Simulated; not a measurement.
AlN2H5Cl2: several calculations on one system

### Relaxation

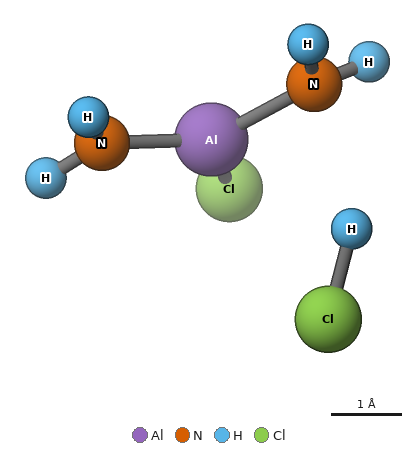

This is the input geometry for a relaxation of AlN$_{2}$H$_{5}$Cl$_{2}$. Style: ball-and-stick. Shown at a tilt.

The run was meant to prepare an end point of a later path (reaction) calculation, from a guessed geometry; whether the relaxed structure still is that end point isn't judged here.

Computed with RKS B3LYP-D4/def2-SVP.

Input file:
```yaml
crystal:
  periodic: [false, false, false]
  atoms:
    - { symbol: Al, position_ang: [0.012088, -0.14011, 0.089598] }
    - { symbol: "N", position_ang: [-0.01474, -0.231928, 1.958631] }
    - { symbol: H, position_ang: [-0.816484, -0.625646, 2.444137] }
    - { symbol: H, position_ang: [0.827798, -0.382633, 2.505342] }
    - { symbol: "N", position_ang: [1.528516, -0.011099, -0.796459] }
    - { symbol: H, position_ang: [2.448237, 0.03436, -0.370121] }
    - { symbol: H, position_ang: [1.597005, 0.14243, -1.797181] }
    - { symbol: Cl, position_ang: [-1.829284, -0.337965, -0.908182] }
    - { symbol: Cl, position_ang: [-0.52546, 3.081684, 1.130911] }
    - { symbol: H, position_ang: [-0.384677, 1.984807, 1.892324] }
basis:
  gaussian: { orbitals: def2-SVP }
hamiltonian:
  xc: b3lyp
  dispersion: d4
relax:
  f_tol: 0.03
  max_steps: 50
output:
  orbitals: {}
```

Run as
```bash
dft run input.yaml --threads 2 --pin off --max-ram 3072MiB --backend cpu --events-out ev --progress --plain --runs-dir out
```

Where does the relaxation end?

After 16 accepted moves (19 points after the start) the energy has fallen by 2.060 eV. The largest force component goes from 1.5 to 0.021 eV/Å. The line search rejected the trial steps at points 8, 16, 18 of the run, counted from 0. H10 moves most after the best rigid fit: 1.33 Å. By element the largest moves are H 1.33 Å, Al 0.85 Å, Cl 0.83 Å, N 0.34 Å. Some distances before and after: Cl9–H10 1.343 → 2.951 Å, Al1–Cl9 3.428 → 2.147 Å, N2–H10 2.248 → 1.023 Å, Al1–N2 1.871 → 2.035 Å. New bonds form, among them: Al1–Cl9 (3.43 → 2.15 Å), N2–H10 (2.25 → 1.02 Å). Bonds break, among them: Cl9–H10 (1.34 → 2.95 Å). Bond angles that change, for instance: N2–Al1–Cl8 117.2° → 98.3°, N2–Al1–N5 121.2° → 104.5°, Al1–N2–H4 122.2° → 108.8°. The run took 69 s on 2 threads of Arm Neoverse V2 (shared host), peak memory 0.24 GiB.

Step by step:

```csv
step,"E − E(0), eV","largest force component, eV/Å",note
0,0.0000,1.5016,
1,-0.1465,0.5508,
2,-0.1682,0.9074,
3,-0.1972,0.5606,
4,-0.2362,0.4954,
5,-0.3435,0.9042,
6,-0.6048,1.8884,
7,-1.2150,1.4183,
8,-1.1836,7.9518,rejected
9,-1.4900,1.1421,
10,-1.6425,1.1121,
11,-1.8327,0.4331,
12,-1.9534,0.2296,
13,-2.0270,0.2883,
14,-2.0322,0.5837,
15,-2.0535,0.2408,
16,-2.0463,0.2974,rejected
17,-2.0586,0.0712,
18,-2.0421,0.4862,rejected
19,-2.0602,0.0214,
```

Final geometry:

```xyz
10

Al   -0.0551    0.7105    0.0411
N    -0.1162    0.0921    1.9784
H    -0.9095   -0.5346    2.1373
H     0.7475   -0.4145    2.1900
N     1.5291    0.1336   -0.5634
H     2.3046    0.7733   -0.7163
H     1.5868   -0.6141   -1.2503
Cl   -1.7860   -0.3380   -0.6736
Cl   -0.2617    2.8187    0.3882
H    -0.1965    0.8871    2.6177
```

After the run, drawn alike:

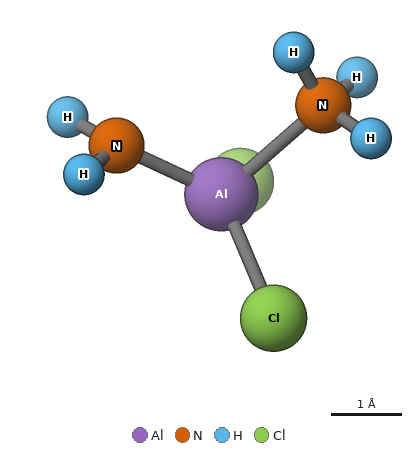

Limits of the set-up: the start holds two separate molecules, 2.2 Å apart at their closest, whose relative position is a soft coordinate.

### Relaxation

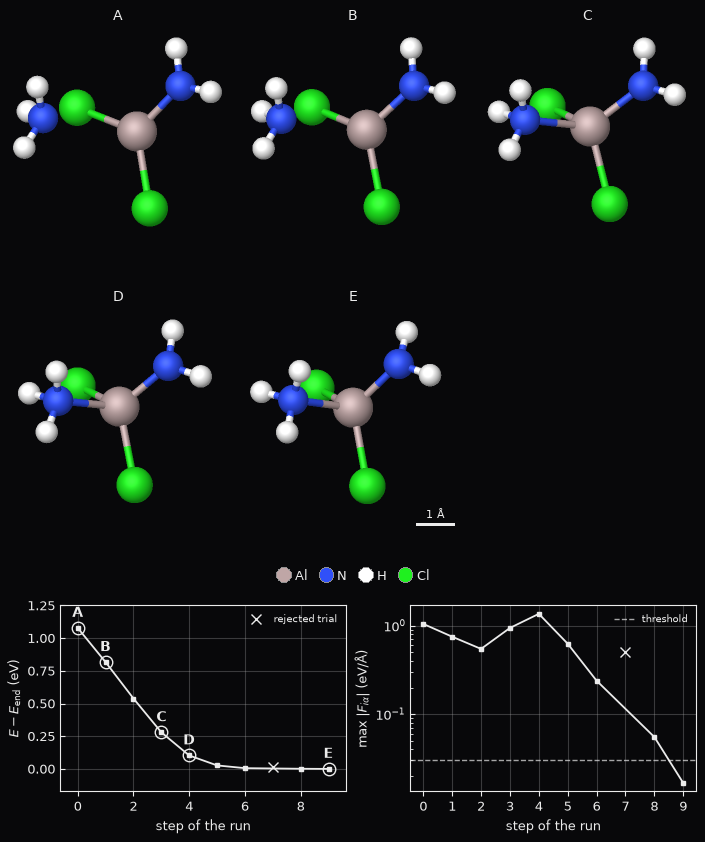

Frames of a relaxation of AlN$_{2}$H$_{5}$Cl$_{2}$, marked on the history of the run. Style: ball-and-stick. Shown at a tilt.

The run was meant to prepare an end point of a later path (reaction) calculation, from a guessed geometry; whether the relaxed structure still is that end point isn't judged here.

Level of theory: RKS B3LYP-D4/def2-SVP. Settings: no spin polarisation; force threshold 0.03 eV/Å; at most 50 steps.

Describe the path.

Answer. The largest moves after the best rigid fit, 0.78 Å, are those of H atoms. Largest moves by element: H 0.78 Å, Al 0.56 Å, Cl 0.54 Å, N 0.54 Å. Among the contacts that change: Al–N 3.093 → 2.034 Å, Al–Cl 2.196 → 2.146 Å, Al–Cl 2.097 → 2.146 Å, Al–N 1.760 → 1.790 Å. New bonds form, among them: Al–N (3.09 → 2.03 Å). Bond angles that change, for instance: N–Al–Cl 121.6° → 117.2°, Al–N–H 126.3° → 122.3°, Al–N–H 123.1° → 120.8°. After 8 accepted moves (9 points after the start) the energy has fallen by 1.078 eV. The largest force component goes from 1 to 0.017 eV/Å. The line search rejected the trial step at point 7 of the run, counted from 0. From step 0 to 1: the Al atom moves most (0.19 Å), energy −0.262 eV. From step 1 to 3: the Al atom moves most (0.39 Å), energy −0.537 eV. From step 3 to 4: an H atom moves most (0.19 Å), energy −0.177 eV. From step 4 to 9: an H atom moves most (0.23 Å), energy −0.103 eV.

```csv
step,"E − E(0), eV","largest force component, eV/Å",note
0,0.0000,1.0453,
1,-0.2616,0.7494,
2,-0.5398,0.5459,
3,-0.7986,0.9414,
4,-0.9756,1.3584,
5,-1.0516,0.6244,
6,-1.0726,0.2388,
7,-1.0662,0.5081,rejected
8,-1.0771,0.0552,
9,-1.0783,0.0167,
```

Limits of the set-up: the start holds two separate molecules, 2.6 Å apart at their closest, whose relative position is a soft coordinate.

### Path

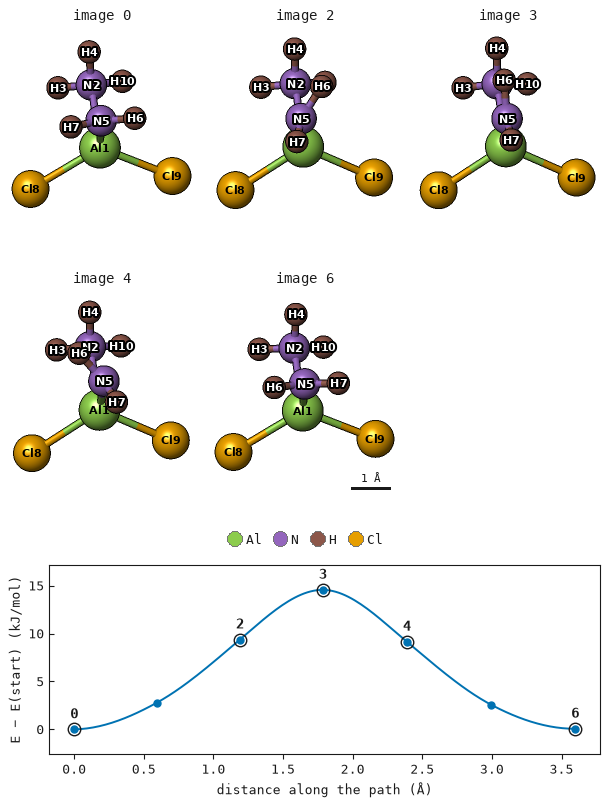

NEB run on AlN2H5Cl2. Images are numbered from 0 (start) to 6 (end). The picture is a ball-and-stick view, seen from a free direction.

All numbers below come from RKS B3LYP-D4/def2-SVP. Run with 5 movable images; climbing image; force threshold 0.05 eV/Å; iteration limit 60; starting path through a guess of the saddle point.

### Read off the barrier and say what moves.

No bond forms or breaks between the ends. Bond angles that change up to the highest image, for instance: Al1–N2–H4 108.8° → 115.6°, Al1–N5–H6 121.5° → 127.4°. The two ends have nearly the same energy, and the highest point, image 3, lies 14.6 kJ/mol above the start. The band converged in 15 iterations. The largest component of the band force went from 85 to 0.033 eV/Å. The climbing image converged on the top of the path. Its vibrational analysis gives one imaginary mode (285i cm⁻¹), as a transition state must have.
